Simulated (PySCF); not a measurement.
## Electronic structure of InCl in real space

```xyz
2

In    0.0000    0.0000   -0.5653
Cl    0.0000    0.0000    1.8577
```

Core potentials replace the inner electrons of In.

All numbers below come from PySCF 2.14.0, PBE0/def2-TZVPPD, non-relativistic Hamiltonian with scalar-relativistic core potentials where named, at a bond length of 2.423 Å.

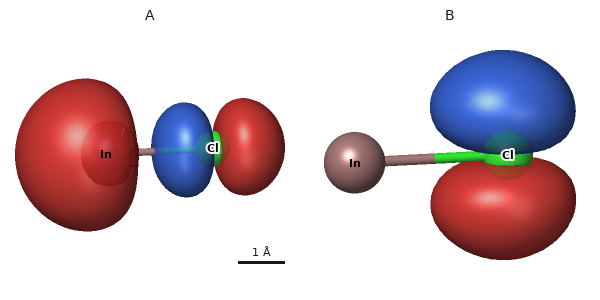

Figure 1. Two frontier orbitals, each drawn at the value that holds 80 % of its norm (red and blue are the two phases), in no order; of a degenerate pair one member is drawn.

> Label each orbital by symmetry, say whether it is occupied, and order them by energy.

Orbital B: π, occupied, −8.29 eV; mainly on Cl (95 %).
Orbital A: σ, occupied, −7.32 eV; shared between the atoms (In 60 %, Cl 40 %).

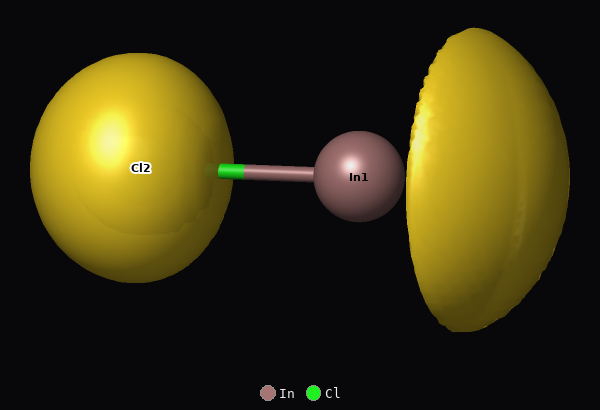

Figure 2. Isosurface of the electron localisation function at 0.8 (yellow), seen from one side. Only the valence region is drawn (cores and ρ < 0.01 e/Å³ removed).

> Describe the localisation domains.

At this value the surface marks out one lobe on In, pointing away from the bonds (lone pairs) and one region wrapped around Cl (its valence shell). Along the contacts the grid gives the following. In–Cl (2.42 Å): the ELF peaks at about 0.80 in the valence shell of Cl, 0.8 Å from its nucleus, and drops to about 0.15 between the two atoms.

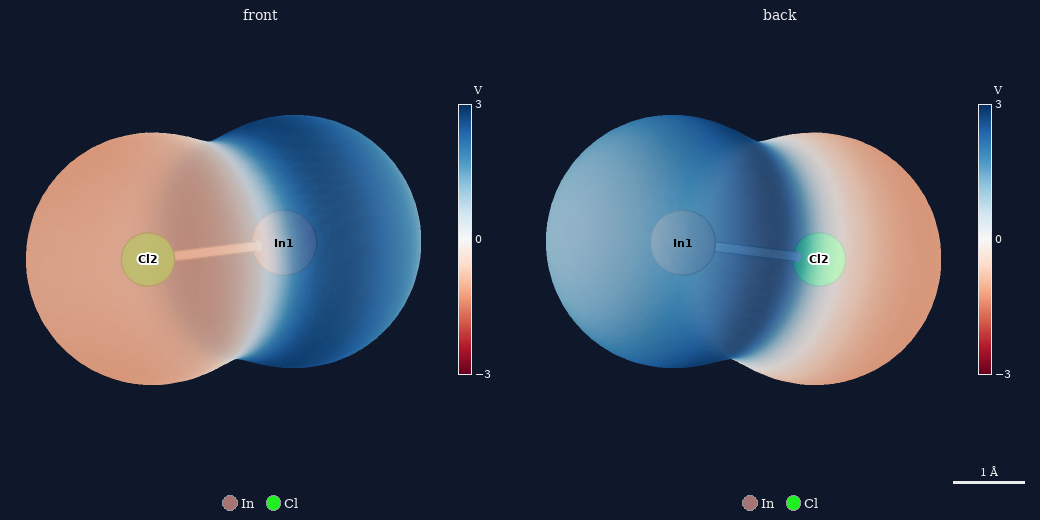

Figure 3. The molecular electrostatic potential painted on the density surface at 0.004 e/bohr³, seen from the front and from behind; the colour scale runs from red (negative) to blue (positive).

> Where is the surface potential most negative and most positive?

The most negative region (about −1.1 V) lies over Cl2, the most positive (about +2.8 V) over In1.
